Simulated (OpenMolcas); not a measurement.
# AlB2H5 (SMILES B[BH][AlH2]): MCPF/ANO-S-VDZ (electric field 0.005 a.u., field axis x)

Aim: the energy difference between two shapes of AlB2H5 at MCPF/ANO-S-VDZ (electric field 0.005 a.u., field axis x), from 2 runs. 

The calculation is run with OpenMolcas 26.06.

2 further runs of the same task are left out: 2 set aside as unsound or not needed.

## (1) The molecule

AlB2H5: 8 atoms, total charge 0, spin state singlet. As SMILES, `B[BH][AlH2]`. Geometry: a GFN2-xTB relaxation, a rough one for these elements and not checked as a minimum.

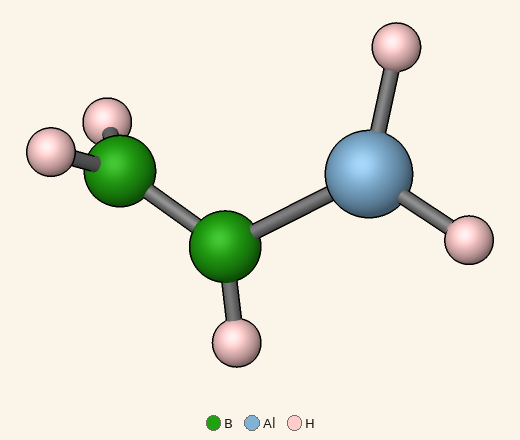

The structure, seen from a chosen angle (boron green, aluminium light blue, hydrogen pink).

## (2) A single-point energy at MCPF/ANO-S-VDZ (electric field 0.005 a.u., field axis x)

calc.input

```
* AlB2H5 MCPF

&GATEWAY
  XBAS
  B.ANO-S-VDZ
  Al.ANO-S-VDZ
  H.ANO-S-VDZ
  End of Basis
  ZMAT
  B1
  B2 1 1.584519
  Al3 2 2.100001 1 119.19774
  H4 1 1.177403 2 123.83093 3 -87.43659
  H5 1 1.17759 4 113.25045 2 -175.11542
  H6 2 1.180652 1 129.032 4 92.54109
  H7 3 1.566128 2 127.10718 6 165.7726
  H8 3 1.568914 7 108.00839 2 179.70165
  End of ZMAT

&SEWARD

&FFPT
  Dipole
  X -0.005

&SCF
  PrOrbitals
  1

&MOTRA
  Frozen
  7

&GUGA
  Electrons
  14
  Spin
  1
  Inactive
  7
  Active
  0
  CIAll
  1

&CPF
  MCPF
```

Started as:

```sh
export MOLCAS_MEM=1860
pymolcas calc.input > calc.log
```

What it wrote:

```text
--- Start Module: gateway ---
[...]
--- Stop Module: gateway /rc=_RC_ALL_IS_WELL_ ---
[...]
      Basis functions           41
[...]
       Convergence after  11 Iterations
[...]
::    Total SCF energy                               -294.0647934978
[...]
      Total spin, S                                     0.0000000000
[...]
      *** WARNING: Default frozen orbitals is overwritten by user input.
      *** Default values:   4
[...]
--- Start Module: guga ---
[...]
--- Stop Module: guga /rc=_RC_ALL_IS_WELL_ ---
--- Start Module: cpf ---
[...]
      Active orbitals                            0       0
[...]
      Spin quantum number                      0.0
[...]
     FINAL MCPF ENERGY         -294.21970081
     FINAL CORRELATION ENERGY   -0.15490731  REFERENCE ENERGY    -294.06479350
[...]
      Total electronic charge=   28.000000
      Total            charge=    0.000000
[...]
      Dipole Moment (debye):
      Origin of the operator (angstrom)=    0.9979   -0.0002    1.7595
                   X= -2.2440E-01               Y= -2.3495E-02               Z=  9.2600E-03           Total=  2.2582E-01
      Quadrupole Moment (debye*angstrom):
[...]
--- Stop Module: cpf /rc=_RC_ALL_IS_WELL_ ---
[...]
```

It took 2.5 s on 1 thread of Arm Neoverse V1, shared host; peak memory 0.37 GiB.

## (3) The distorted shape at the same level

calc.input

```
* AlB2H5 MCPF

&GATEWAY
 XBAS
 B.ANO-S-VDZ
 Al.ANO-S-VDZ
 H.ANO-S-VDZ
 End of Basis
 ZMAT
 B1
 B2 1 1.673161
 Al3 2 2.077422 1 124.12004
 H4 1 1.322647 2 112.13121 3 -84.26934
 H5 1 1.019299 4 120.29042 2 -151.3691
 H6 2 1.269853 1 129.31693 5 -101.3232
 H7 3 1.528407 2 122.11933 6 164.9731
 H8 3 1.518241 7 117.07252 2 -173.07092
 End of ZMAT

&SEWARD

&FFPT
 Dipole
 X -0.005

&SCF
 PrOrbitals=1

&MOTRA
 Frozen=7

&GUGA
 Electrons=14
 Spin=1
 Inactive=7
 Active=0
 CIAll=1

&CPF
 MCPF
```

Started as:

```sh
export MOLCAS_MEM=1860
pymolcas calc.input > calc.log
```

What it wrote:

```text
--- Start Module: gateway ---
[...]
--- Stop Module: gateway /rc=_RC_ALL_IS_WELL_ ---
[...]
      Basis functions           41
[...]
       Convergence after  12 Iterations
[...]
::    Total SCF energy                               -294.0298222754
[...]
      Total spin, S                                     0.0000000000
[...]
      *** WARNING: Default frozen orbitals is overwritten by user input.
      *** Default values:   4
[...]
--- Start Module: guga ---
[...]
--- Stop Module: guga /rc=_RC_ALL_IS_WELL_ ---
--- Start Module: cpf ---
[...]
      Active orbitals                            0       0
[...]
      Spin quantum number                      0.0
[...]
     FINAL MCPF ENERGY         -294.18675382
     FINAL CORRELATION ENERGY   -0.15693155  REFERENCE ENERGY    -294.02982228
[...]
      Total electronic charge=   28.000000
      Total            charge=    0.000000
[...]
      Dipole Moment (debye):
      Origin of the operator (angstrom)=    0.9381    0.0070    1.9075
                   X=  2.2344E-01               Y= -5.7379E-01               Z=  2.6548E-01           Total=  6.7055E-01
      Quadrupole Moment (debye*angstrom):
[...]
--- Stop Module: cpf /rc=_RC_ALL_IS_WELL_ ---
[...]
```

Wall time 2.6 s (1 thread of Arm Neoverse V1, shared host); peak memory 0.37 GiB.

## (4) Summary of results

At MCPF/ANO-S-VDZ (electric field 0.005 a.u., field axis x), 7 core orbitals frozen:

| quantity | value |
| --- | --- |
| first shape: total energy | -294.21970 Eh |
| first shape: dipole moment (mean-field density) | 0.62 D |
| first shape: HOMO–LUMO gap (Hartree–Fock orbitals) | 10.14 eV |
| first shape: correlation energy (7 core orbitals frozen) | -154.9 mEh |
| distorted shape: total energy | -294.18675 Eh |
| distorted shape: dipole moment (mean-field density) | 0.70 D |
| distorted shape: HOMO–LUMO gap (Hartree–Fock orbitals) | 9.94 eV |
| distorted shape: correlation energy (7 core orbitals frozen) | -156.9 mEh |
| energy change with the atoms displaced | 0.897 eV |

In words: With the atoms displaced the energy rises by 0.90 eV (86.5 kJ/mol). The first shape isn't relaxed at this level, so the change isn't measured from a minimum. Mulliken charges (distorted shape) of the mean-field density run from -0.27 on H8 to +0.70 on Al3.
